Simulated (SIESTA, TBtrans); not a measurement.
# 21 atomic layers of ZnS(001), S-terminated, between Pt(100) leads (relaxed at zero bias, lead layers held): electron transport, part 2 of 3

Aim: how much does the transmission of 21 atomic layers of ZnS(001), S-terminated, between Pt(100) leads (relaxed at zero bias, lead layers held) hang on the level of theory, and what does each level cost? The current runs along the third cell vector; the first and last atoms are layers of the leads.

SIESTA 5.4.2 and TBtrans 5.4.2; PBE, numerical atomic orbitals (DZP), PseudoDojo norm-conserving files converted to PSML; other levels are named step by step (the session's first sound run).

So far. Step 2 (Relaxing the channel): The path lists 6 of the run's 7 geometries; the energy of the last one is missing from the table. From the first geometry to the last the energy changes by -0.250 eV. Step 3 (Bulk run of the lead): SIESTA lists orbital radii in bohr. The longest on the lead's atoms, 6.39 bohr, is 3.38 Å, so two such orbitals overlap up to 6.77 Å; the nearest atoms of layers two apart are 10.12 Å apart.

## Step 4: The junction at zero bias, case PBE, DZP, periodic

This step: PBE, numerical atomic orbitals (DZP), PseudoDojo norm-conserving files converted to PSML; periodic run of the junction (SIESTA 5.4.2).

System of this step: 21 atomic layers of ZnS(001), S-terminated, between Pt(100) leads as built, then relaxed. The cell holds 47 atoms: 26 Pt, 11 S and 10 Zn. Cell: a = 3.970 Å, b = 3.970 Å, c = 53.337 Å, α = 90.0°, β = 90.0°, γ = 90.0°. Regions: left electrode layer, 8 atoms (8 Pt); scattering region, 31 atoms (10 Pt, 11 S and 10 Zn); right electrode layer, 8 atoms (8 Pt). The structure's axis is c.

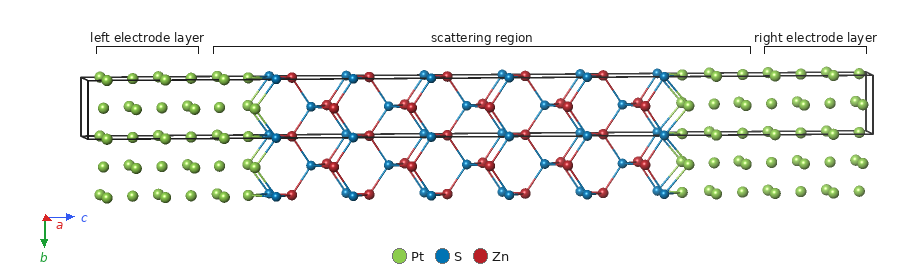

The cell of this step (platinum green, sulfur blue, zinc red). 1×2×1 cells are drawn. Some periodic images of atoms are drawn too.

The junction runs as a periodic cell, and its Hamiltonian is saved for the transmission.

Input file DEV.fdf:

```
SystemLabel DEV
NumberOfAtoms 47
NumberOfSpecies 3
%block ChemicalSpeciesLabel
  1 78 Pt
  2 16 S
  3 30 Zn
%endblock ChemicalSpeciesLabel
LatticeConstant 1.0 Ang
%block LatticeVectors
  3.970000 0.000000 0.000000
  0.000000 3.970000 0.000000
  0.000000 0.000000 53.336651
%endblock LatticeVectors
AtomicCoordinatesFormat Ang
%block AtomicCoordinatesAndAtomicSpecies
  0.000000 0.000000 0.992500 1
  1.985000 1.985000 0.992500 1
  1.985000 0.000000 2.977500 1
  0.000000 1.985000 2.977500 1
  0.000000 0.000000 4.962500 1
  1.985000 1.985000 4.962500 1
  1.985000 0.000000 6.947500 1
  0.000000 1.985000 6.947500 1
  0.000000 -0.000000 8.957845 1
  1.985000 1.985000 8.872301 1
  1.985000 -0.000000 10.832809 1
  0.000000 1.985000 11.045120 1
  0.000000 -0.000000 12.491001 2
  1.985000 0.000000 13.794962 3
  1.985000 1.985000 15.095497 2
  -0.000000 1.985000 16.409685 3
  0.000000 -0.000000 17.725499 2
  1.985000 -0.000000 19.050102 3
  1.985000 1.985000 20.374061 2
  -0.000000 1.985000 21.700218 3
  -0.000000 0.000000 23.025123 2
  1.985000 0.000000 24.350481 3
  1.985000 1.985000 25.675977 2
  0.000000 1.985000 27.001687 3
  -0.000000 -0.000000 28.327471 2
  1.985000 0.000000 29.652051 3
  1.985000 1.985000 30.977578 2
  0.000000 1.985000 32.300776 3
  -0.000000 0.000000 33.625961 2
  1.985000 -0.000000 34.941681 3
  1.985000 1.985000 36.255627 2
  0.000000 1.985000 37.555201 3
  -0.000000 0.000000 38.861781 2
  1.985000 0.000000 40.309001 1
  0.000000 1.985000 40.521000 1
  0.000000 0.000000 42.399735 1
  1.985000 1.985000 42.486738 1
  1.985000 -0.000000 44.422179 1
  0.000000 1.985000 44.412964 1
  0.000000 0.000000 46.389151 1
  1.985000 1.985000 46.389151 1
  1.985000 0.000000 48.374151 1
  0.000000 1.985000 48.374151 1
  0.000000 0.000000 50.359151 1
  1.985000 1.985000 50.359151 1
  1.985000 0.000000 52.344151 1
  0.000000 1.985000 52.344151 1
%endblock AtomicCoordinatesAndAtomicSpecies
XC.Functional GGA
XC.Authors PBE
PAO.BasisSize DZP
PAO.EnergyShift 0.01 Ry
PAO.SplitNorm 0.15
Mesh.Cutoff 300 Ry
ElectronicTemperature 300 K
Spin non-polarized
MaxSCFIterations 200
SCF.MustConverge true
SCF.DM.Tolerance 0.0001
SCF.H.Tolerance 0.001 eV
SCF.Mixer.Method Pulay
SCF.Mixer.Weight 0.05
SCF.Mixer.History 10
WriteMullikenPop 1
%block kgrid.MonkhorstPack
  6 0 0 0.0
  0 6 0 0.0
  0 0 2 0.0
%endblock kgrid.MonkhorstPack
%block TS.Elecs
  Left
  Right
%endblock TS.Elecs
%block TS.Elec.Left
  HS ELEC.TSHS
  DM-init bulk
  chemical-potential Left
  semi-inf-direction -A3
  electrode-position 1
  bulk true
  Eta 0.0001 eV
  Out-of-core true
  tbt.Out-of-core false
%endblock TS.Elec.Left
%block TS.Elec.Right
  HS ELEC.TSHS
  DM-init bulk
  chemical-potential Right
  semi-inf-direction +A3
  electrode-position end -1
  bulk true
  Eta 0.0001 eV
  Out-of-core true
  tbt.Out-of-core false
%endblock TS.Elec.Right
%block TS.ChemPots
  Left
  Right
%endblock TS.ChemPots
%block TS.ChemPot.Left
  mu V/2
  contour.eq
    begin
      C-Left
      T-Left
    end
%endblock TS.ChemPot.Left
%block TS.Contour.C-Left
  part circle
  from -150.0 eV + V/2 to -10 kT + V/2
  points 40
  method g-legendre
%endblock TS.Contour.C-Left
%block TS.Contour.T-Left
  part tail
  from prev to inf
  points 10
  method g-fermi
%endblock TS.Contour.T-Left
%block TS.ChemPot.Right
  mu -V/2
  contour.eq
    begin
      C-Right
      T-Right
    end
%endblock TS.ChemPot.Right
%block TS.Contour.C-Right
  part circle
  from -150.0 eV - V/2 to -10 kT - V/2
  points 40
  method g-legendre
%endblock TS.Contour.C-Right
%block TS.Contour.T-Right
  part tail
  from prev to inf
  points 10
  method g-fermi
%endblock TS.Contour.T-Right
TS.Elecs.Neglect.Principal true
TS.Contours.Eq.Pole 2.5 eV
%block TS.Contours.nEq
  neq
%endblock TS.Contours.nEq
%block TS.Contour.nEq.neq
  part line
  from -|V|/2 - 5 kT to |V|/2 + 5 kT
  delta 0.02 eV
  method mid-rule
%endblock TS.Contour.nEq.neq
Diag.ParallelOverK true
SaveElectrostaticPotential true
DM.UseSaveDM true
SolutionMethod diagon
TS.HS.Save true
```

Started as:

```
> OMP_NUM_THREADS=1 mpirun -n 4 siesta DEV.fdf > periodic.scf0.out
```

What it wrote:

```text
[set-up: chosen lines alone; mixer, timer, moment and ruler lines and repeats of a warning are left out throughout]
                           *  WELCOME TO SIESTA  *
reinit: Reading from file DEV.fdf
reinit: System Label: DEV
Semicore shell(s) with  8 electrons included in the valence for Pt
Semicore shell(s) with  8 electrons included in the valence for Zn
# WARNING: This information might be incomplete!
siesta: System type = bulk
initatomlists: Number of atoms, orbitals, and projectors:     47   827  1210
redata: Spin configuration                          = none
redata: Mesh Cutoff                                 =   300.0000 Ry
redata: Max. number of SCF Iter                     =      200
Total number of electrons:   734.000000
siesta: k-grid: Number of k-points = 46
Attempting to read DM from file... Failed...
InitMesh: MESH = 48 x 48 x 576 = 1327104
InitMesh: Mesh cutoff (required, used) =   300.000   322.326 Ry
[...]
iscf     Eharris(eV)        E_KS(eV)     FreeEng(eV)     dDmax    Ef(eV) dHmax(eV)
   scf:    1  -151508.948013  -152181.137389  -152181.245067  1.090090  0.430045 91.018641
   scf:    2   -55564.839722  -120898.432788  -120898.579869  1.300877  0.220561**********
   scf:    3  -156608.140334  -150741.386222  -150741.451527  1.230728  0.176916315.037018
   scf:    4  -151920.864578  -152279.554612  -152279.664022  0.566001 -0.024354 90.456095
   scf:    5  -151815.979279  -152249.357670  -152249.465553  0.192726 -0.037529 94.902778
   scf:    6  -152220.618512  -152376.583362  -152376.692755  0.319440 -0.145709 40.468465
   scf:    7  -152078.369781  -152359.226835  -152359.326434  0.377138 -0.816976 84.784105
   scf:    8  -152380.046247  -152467.830544  -152467.948560  0.229097 -1.140243 53.455623
   scf:    9  -152532.788190  -152526.814179  -152526.961566  0.214402 -1.697461 14.278093
   scf:   10  -152522.600495  -152526.459079  -152526.608731  0.067767 -1.864655 22.751485
   scf:   11  -152531.432018  -152530.085547  -152530.234390  0.055989 -2.026292 18.860843
   scf:   12  -152487.375383  -152523.961005  -152524.104711  0.092584 -2.169413 27.818565
   scf:   13  -152189.692110  -152444.512799  -152444.634984  0.177746 -1.980664 83.585106
   scf:   14  -152556.218704  -152513.927536  -152514.075297  0.069431 -1.873359 40.953142
   scf:   15  -152544.442147  -152534.825501  -152534.983254  0.088230 -1.958333 12.201765
   scf:   16  -152509.963272  -152530.968293  -152531.126167  0.095701 -2.087019 21.350192
   scf:   17  -152500.380920  -152529.999342  -152530.156417  0.096832 -2.065183 24.896195
   scf:   18  -152539.758492  -152537.674722  -152537.837295  0.044514 -2.052922  4.621772
   scf:   19  -152537.171985  -152537.847510  -152538.008846  0.018804 -1.995092  3.370861
   scf:   20  -152537.667839  -152538.024301  -152538.185477  0.015572 -1.965974  2.687751
   scf:   21  -152537.953625  -152538.082563  -152538.243407  0.009856 -1.949178  2.208847
   scf:   22  -152538.187730  -152538.150995  -152538.311770  0.007581 -1.933778  0.758426
   scf:   23  -152538.136551  -152538.157793  -152538.318401  0.003800 -1.927209  0.675682
   scf:   24  -152538.149087  -152538.161039  -152538.321447  0.006328 -1.913133  1.039232
   scf:   25  -152538.167741  -152538.180111  -152538.340215  0.006334 -1.901366  0.414391
   scf:   26  -152538.182178  -152538.181765  -152538.341876  0.001254 -1.900044  0.182080
   scf:   27  -152538.182836  -152538.182887  -152538.342899  0.001262 -1.897340  0.076492
   scf:   28  -152538.182502  -152538.183024  -152538.342996  0.000566 -1.896771  0.146858
   scf:   29  -152538.183112  -152538.183294  -152538.343248  0.000571 -1.895157  0.073109
   scf:   30  -152538.183450  -152538.183393  -152538.343337  0.000252 -1.894449  0.061354
   scf:   31  -152538.183682  -152538.183576  -152538.343492  0.000697 -1.893113  0.055580
   scf:   32  -152538.183929  -152538.183786  -152538.343663  0.001204 -1.891981  0.022953
   scf:   33  -152538.183717  -152538.183769  -152538.343646  0.000161 -1.891327  0.050332
   scf:   34  -152538.183881  -152538.183830  -152538.343696  0.000397 -1.890979  0.029708
   scf:   35  -152538.183926  -152538.183886  -152538.343731  0.000366 -1.889851  0.024520
   scf:   36  -152538.183951  -152538.183925  -152538.343760  0.000396 -1.889049  0.005997
   scf:   37  -152538.183950  -152538.183939  -152538.343768  0.000218 -1.888702  0.008322
   scf:   38  -152538.183942  -152538.183941  -152538.343770  0.000049 -1.888701  0.004025
   scf:   39  -152538.183945  -152538.183943  -152538.343770  0.000041 -1.888573  0.002665
   scf:   40  -152538.183946  -152538.183945  -152538.343771  0.000041 -1.888455  0.002148
   scf:   41  -152538.183943  -152538.183944  -152538.343772  0.000063 -1.888381  0.003103
   scf:   42  -152538.183943  -152538.183943  -152538.343772  0.000044 -1.888377  0.001370
   scf:   43  -152538.183940  -152538.183942  -152538.343772  0.000038 -1.888411  0.001740
   scf:   44  -152538.183941  -152538.183942  -152538.343772  0.000033 -1.888355  0.001279
   scf:   45  -152538.183943  -152538.183942  -152538.343772  0.000020 -1.888293  0.001089
   scf:   46  -152538.183942  -152538.183942  -152538.343772  0.000004 -1.888286  0.000547
SCF Convergence by DM+H criterion
max |DM_out - DM_in|         :     0.0000043670
max |H_out - H_in|      (eV) :     0.0005473420
SCF cycle converged after 46 iterations
[...]
siesta: E_KS(eV) =          -152538.1839
[...]
Max    0.243331    constrained
[...]
siesta: Final energy (eV):
siesta:  Band Struct. =  -24396.742283
siesta:       Kinetic =   52746.182315
siesta:       Hartree =  351865.563085
siesta:         Edftu =       0.000000
siesta:       Eso     =       0.000000
siesta:    Ext. field =       0.000000
siesta:         Exch. =  -22456.327512
siesta:         Corr. =   -1423.984745
siesta:     Bulk bias =       0.000000
siesta:   Exch.-corr. =  -23880.312257
siesta:  Ion-electron = -761011.565252
siesta:       Ion-ion =  227741.948167
siesta:       Ekinion =       0.000000
siesta: D3 dispersion =       0.000000
siesta:         Total = -152538.183942
siesta:         Fermi =      -1.888286
[...]
WARNING: BASIS_ENTHALPY and BASIS_HARRIS_ENTHALPY files are deprecated. They will be removed in future releases.
[...]
Job completed
Job completed
```

It took 39 min on 4 MPI ranks of Intel Xeon Platinum 8259CL at 2.50GHz (Skylake/Cascade Lake), shared host; peak memory 1.7 GiB.

This step gave:

* free energy: -152538.3438 eV
* Fermi energy: -1.888 eV
* orbitals: 827
* lead step: -0.008335 eV

This run is periodic; the leads' self-energies come in only at the next step. Counted from each run's Fermi level, the end layer's on-site energies lie 0.0083 eV from those of the bulk electrode, a small step on average.

## Step 5: T(E) at 0 V, case PBE, DZP, periodic

This step: PBE, numerical atomic orbitals (DZP), PseudoDojo norm-conserving files converted to PSML; Hamiltonian of the periodic cell between leads' self-energies (TBtrans 5.4.2).

With the Hamiltonian fixed, the transmission follows on an energy grid along the real axis; no further self-consistency is needed.

Input file TBT.fdf:

```
TS.Voltage 0 eV
TBT.HS DEV.TSHS
%block TBT.k
  8 0 0 0.0
  0 8 0 0.0
  0 0 1 0.0
%endblock TBT.k
%block TBT.Contour.line
  from -1.02 eV to 1.02 eV
  delta 0.04 eV
  method mid-rule
%endblock TBT.Contour.line
TBT.T.Bulk true
TBT.DOS.Gf true
TBT.T.Eig 3
TBT.Elecs.Eta 0.0001 eV
%include DEV.fdf
```

Started as:

```
> OMP_NUM_THREADS=1 mpirun -n 4 tbtrans TBT.fdf > periodic.tbt0.out
```

What it wrote:

```text
[set-up: chosen lines alone; mixer, timer, moment and ruler lines and repeats of a warning are left out throughout]
                           *  WELCOME TO TBtrans  *
reinit: Reading from file TBT.fdf
reinit: System Label: DEV
tbt: Number of transport k-points = 34
tbt: Electronic temperature (reference)             =  300.0000 K
tbt: No applied bias
tbt:           >> Electrodes <<
tbt: >> Left
tbt:   Chemical shift                               =    0.000000 eV
tbt:   Electronic temperature                       =  300.000000 K
tbt:   Electrode self-energy imaginary Eta          =  0.1000E-03 eV
tbt: >> Right
tbt:   Chemical shift                               =    0.000000 eV
tbt:   Electronic temperature                       =  300.000000 K
tbt:   Electrode self-energy imaginary Eta          =  0.1000E-03 eV
ts:              >> TBtrans contour <<
 Left principal cell is perfect!
 Right principal cell is perfect!
Region (31): [A]-device
  [ 9 -- 39 ]
  [ 1 -- 8 ]
  [ 9 -- 14 ]
  [ 40 -- 47 ]
  [ 33 -- 39 ]
Region (7): [TRI] device region
tbt: [memory] sum of electrode and sparse: 13.712 MB
tbt: Estimated file size of DEV.TBT.nc: 5.519 MB
[...]
Currents (ensure entire Fermi function window):
Left -> Right, V [V] / I [A]:  0.00000     V /  0.00000     A
Left -> Right, V [V] / P [W]:  0.00000     V /  0.00000     W
```

Wall time 4.5 min (4 MPI ranks); peak memory 0.27 GiB.

Numbers from this step:

```yaml
transmission_at_the_fermi_level: 7.37e-5
open_channels_of_the_lead: 4.058
conductance: 7.72e-5 G₀
conductance_per_area: 3.79e10 S/m²
thermopower: -45.25 μV/K
```

One spin. Table of transmission by energy, zero at the Fermi level:

| energy (eV) | transmission |
| --- | --- |
| -1.000 | 1.5e-5 |
| -0.880 | 1.4e-5 |
| -0.760 | 1.4e-5 |
| -0.640 | 1.4e-5 |
| -0.520 | 1.5e-5 |
| -0.400 | 1.8e-5 |
| -0.280 | 2.3e-5 |
| -0.160 | 3.5e-5 |
| -0.040 | 6.0e-5 |
| 0.000 | 7.4e-5 |
| 0.040 | 8.9e-5 |
| 0.160 | 2.4e-4 |
| 0.280 | 0.00104 |
| 0.400 | 0.0109 |
| 0.440 | 0.0155 |
| 0.520 | 0.00693 |
| 0.640 | 0.00392 |
| 0.760 | 0.00510 |
| 0.880 | 0.0125 |
| 1.000 | 0.0698 |

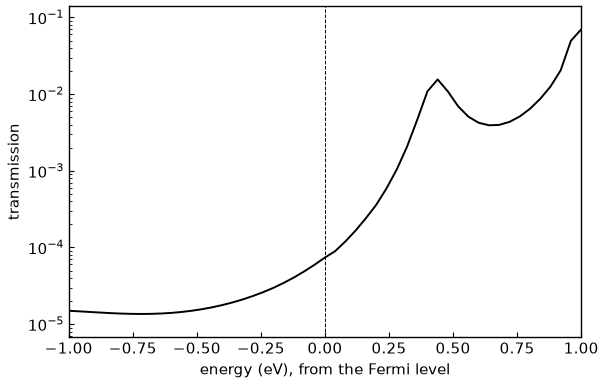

Transmission against energy.

At the mean Fermi level; k in fractions of b1, b2. Transmission by k:

| k1 | k2 | weight | t |
| --- | --- | --- | --- |
| -0.375 | 0 | 0.03125 | 7.25e-8 |
| -0.25 | 0 | 0.03125 | 2.50e-7 |
| -0.125 | 0 | 0.03125 | 2.53e-5 |
| 0 | 0 | 0.01562 | 0.004618 |
| 0.5 | 0 | 0.01562 | 6.47e-8 |
| -0.375 | 0.125 | 0.03125 | 4.30e-11 |
| -0.25 | 0.125 | 0.03125 | 8.96e-10 |
| -0.125 | 0.125 | 0.03125 | 1.05e-7 |
| 0 | 0.125 | 0.03125 | 2.43e-5 |
| 0.125 | 0.125 | 0.03125 | 1.05e-7 |
| 0.25 | 0.125 | 0.03125 | 8.96e-10 |
| 0.375 | 0.125 | 0.03125 | 4.30e-11 |
| 0.5 | 0.125 | 0.03125 | 7.68e-11 |
| -0.375 | 0.25 | 0.03125 | 2.23e-10 |
| -0.25 | 0.25 | 0.03125 | 5.77e-9 |
| -0.125 | 0.25 | 0.03125 | 8.16e-10 |
| 0 | 0.25 | 0.03125 | 2.42e-7 |
| 0.125 | 0.25 | 0.03125 | 8.16e-10 |
| 0.25 | 0.25 | 0.03125 | 5.77e-9 |
| 0.375 | 0.25 | 0.03125 | 2.23e-10 |
| 0.5 | 0.25 | 0.03125 | 8.56e-10 |
| -0.375 | 0.375 | 0.03125 | 1.91e-8 |
| -0.25 | 0.375 | 0.03125 | 1.97e-10 |
| -0.125 | 0.375 | 0.03125 | 4.80e-11 |
| 0 | 0.375 | 0.03125 | 6.96e-8 |
| 0.125 | 0.375 | 0.03125 | 4.80e-11 |
| 0.25 | 0.375 | 0.03125 | 1.97e-10 |
| 0.375 | 0.375 | 0.03125 | 1.91e-8 |
| 0.5 | 0.375 | 0.03125 | 1.99e-12 |
| -0.375 | 0.5 | 0.03125 | 4.97e-12 |
| -0.25 | 0.5 | 0.03125 | 7.71e-10 |
| -0.125 | 0.5 | 0.03125 | 8.34e-11 |
| 0 | 0.5 | 0.01562 | 6.21e-8 |
| 0.5 | 0.5 | 0.01562 | 4.38e-13 |

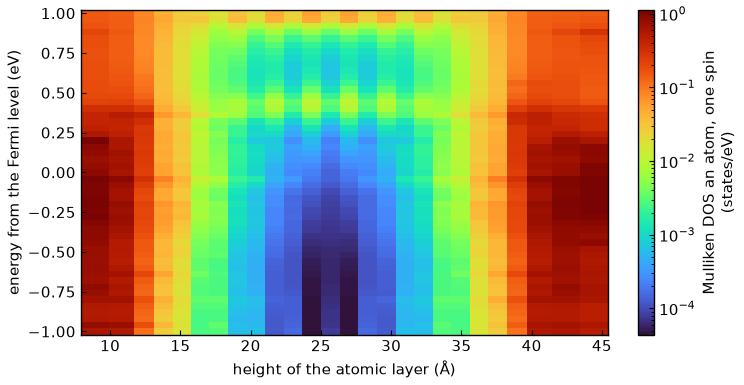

Mulliken DOS an atom, one spin over height of the atomic layer and energy from the Fermi level.

One spin. The open channels of the lead by energy, zero at the Fermi level:

| energy (eV) | open channels of the lead |
| --- | --- |
| -1.000 | 4.00 |
| -0.920 | 3.87 |
| -0.800 | 3.62 |
| -0.720 | 4.18 |
| -0.600 | 4.18 |
| -0.520 | 4.06 |
| -0.400 | 4.75 |
| -0.320 | 4.43 |
| -0.200 | 5.18 |
| -0.120 | 5.12 |
| 0.000 | 4.06 |
| 0.120 | 3.17 |
| 0.200 | 2.20 |
| 0.320 | 2.14 |
| 0.400 | 2.14 |
| 0.480 | 1.64 |
| 0.600 | 1.64 |
| 0.720 | 1.64 |
| 0.800 | 1.76 |
| 0.880 | 1.89 |
| 1.000 | 1.77 |

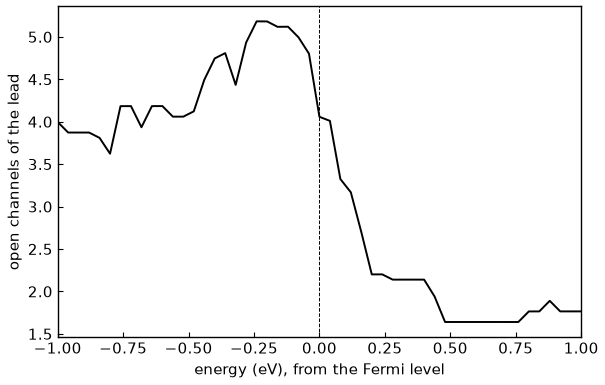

Open channels of the lead, plotted against energy.

One spin; device region. The density of states, device by energy, zero at the Fermi level; read off at these points:

| energy (eV) | density of states, device (states/eV) |
| --- | --- |
| -1.000 | 5.92 |
| -0.960 | 7.31 |
| -0.880 | 5.60 |
| -0.760 | 6.90 |
| -0.720 | 7.38 |
| -0.640 | 7.40 |
| -0.520 | 6.66 |
| -0.400 | 7.80 |
| -0.280 | 10.2 |
| -0.200 | 10.8 |
| -0.160 | 9.81 |
| -0.040 | 11.1 |
| 0.000 | 8.56 |
| 0.040 | 8.70 |
| 0.160 | 8.32 |
| 0.280 | 4.75 |
| 0.400 | 3.76 |
| 0.520 | 2.12 |
| 0.640 | 1.93 |
| 0.760 | 1.89 |
| 0.880 | 2.45 |
| 1.000 | 2.22 |

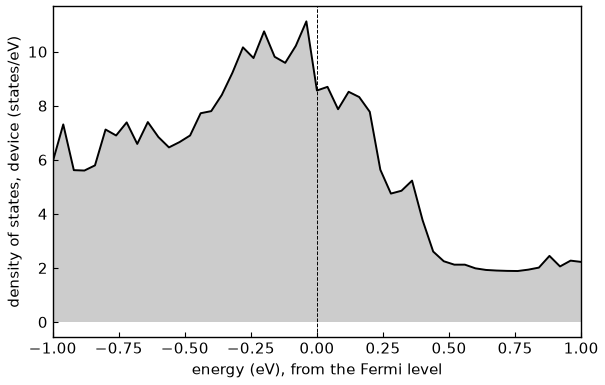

Density of states, device, plotted against energy.

Table of eigenchannel transmission by energy, zero at the Fermi level:

| energy (eV) | channel 1 | channel 2 |
| --- | --- | --- |
| -1.000 | 1.5e-5 | 2.5e-8 |
| -0.920 | 1.4e-5 | 2.1e-8 |
| -0.800 | 1.4e-5 | 1.4e-8 |
| -0.720 | 1.4e-5 | 7.1e-9 |
| -0.600 | 1.4e-5 | 1.8e-9 |
| -0.520 | 1.5e-5 | 5.5e-10 |
| -0.400 | 1.8e-5 | 5.2e-10 |
| -0.320 | 2.1e-5 | 4.4e-10 |
| -0.200 | 3.0e-5 | 7.2e-10 |
| -0.120 | 4.1e-5 | 7.3e-10 |
| 0.000 | 7.4e-5 | 8.0e-10 |
| 0.120 | 1.7e-4 | 1.2e-9 |
| 0.200 | 3.6e-4 | 1.7e-9 |
| 0.320 | 0.00204 | 2.4e-9 |
| 0.400 | 0.0109 | 3.3e-9 |
| 0.480 | 0.0108 | 4.9e-9 |
| 0.600 | 0.00423 | 9.1e-9 |
| 0.720 | 0.00434 | 1.8e-8 |
| 0.800 | 0.00643 | 3.1e-8 |
| 0.880 | 0.0125 | 5.7e-8 |
| 1.000 | 0.0698 | 1.6e-7 |

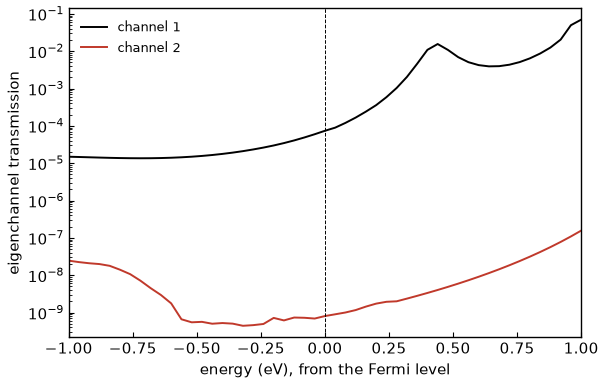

Eigenchannel transmission against energy.

The conductance is 7.7e-5 G0. At the Fermi level one eigenchannel carries it, with T = 7.4e-5 (means over the transverse mesh). The thermopower is negative, since T(E) rises through the Fermi level. A single transverse k-point gives 98 % of T at the Fermi level, so the value hangs on the mesh. By hand: With G0 = 2e²/h = 77.48 µS, G = 7.7e-5 × 77.48 µS = 0.00598 µS, a resistance of 167 MΩ a cell. Mott's formula S = −(π²k²T/3e) d ln T/dE has the factor 7.33 µV/K × eV at 300 K; T(−0.05 eV) = 5.69e-5 and T(+0.05 eV) = 9.71e-5 give a slope of 5.34 per eV and S ≈ -39.1 µV/K, against -45.2 from the full integral. Per area that is a resistance of 26.4 Ω µm². The largest transmission lies at normal incidence, 0.0046.

## Step 6: Self-consistent junction, 0 V, case basis SZP

This step: PBE, numerical atomic orbitals (SZP), PseudoDojo norm-conserving files converted to PSML; periodic run of the junction (SIESTA 5.4.2).

Changed here: basis SZP. A smaller basis is cheaper as a rule and a larger one more complete; the conductance shows what that is worth. The electrode was run again at this level first.

Changes to DEV.fdf since step 4:

```diff
@@ -66,3 +66,3 @@
 XC.Authors PBE
-PAO.BasisSize DZP
+PAO.BasisSize SZP
 PAO.EnergyShift 0.01 Ry
```

Started as:

```
> OMP_NUM_THREADS=1 mpirun -n 4 siesta DEV.fdf > szp.scf0.out
```

What it wrote:

```text
[...]
initatomlists: Number of atoms, orbitals, and projectors:     47   567  1210
siesta: k-grid: Number of k-points = 46
Attempting to read DM from file... Failed...
InitMesh: MESH = 48 x 48 x 576 = 1327104
[...]
iscf     Eharris(eV)        E_KS(eV)     FreeEng(eV)     dDmax    Ef(eV) dHmax(eV)
[...]
scf:   52  -152524.909522  -152524.909523  -152525.070563  0.000014 -1.697474  0.003669
   scf:   53  -152524.909519  -152524.909521  -152525.070564  0.000035 -1.697577  0.001795
   scf:   54  -152524.909522  -152524.909522  -152525.070564  0.000024 -1.697500  0.002949
   scf:   55  -152524.909517  -152524.909519  -152525.070564  0.000026 -1.697567  0.000866
[...]
SCF Convergence by DM+H criterion
max |DM_out - DM_in|         :     0.0000263450
max |H_out - H_in|      (eV) :     0.0008657138
SCF cycle converged after 55 iterations
siesta:         Total = -152524.909519
siesta:         Fermi =      -1.697567
Job completed
```

Wall time 17 min (4 MPI ranks); peak memory 1.4 GiB.

This step gave:

```yaml
free_energy: -152525.0706 eV
fermi_energy: -1.698 eV
orbitals: 567
lead_step: -0.01176 eV
```

Counted from each run's Fermi level, the end layer's on-site energies lie 0.012 eV from those of the bulk electrode, a small step on average. The largest force on an atom between the electrode layers is 0.33 eV/Å.

(Continued in part 3 of 3.)

[Logs are printed without paths, hosts, clocks, repeated set-up lines and the standing remarks that a program may print on its own settings, such as how far it seeks lower states.]

[Hosts, paths, dates, database ids (printed as entryN), source tags and the programs' standing remarks are cut or masked in the printed files.]

[The hand estimate by Mott's formula is printed only where it lies within 25 % of the full integral.]
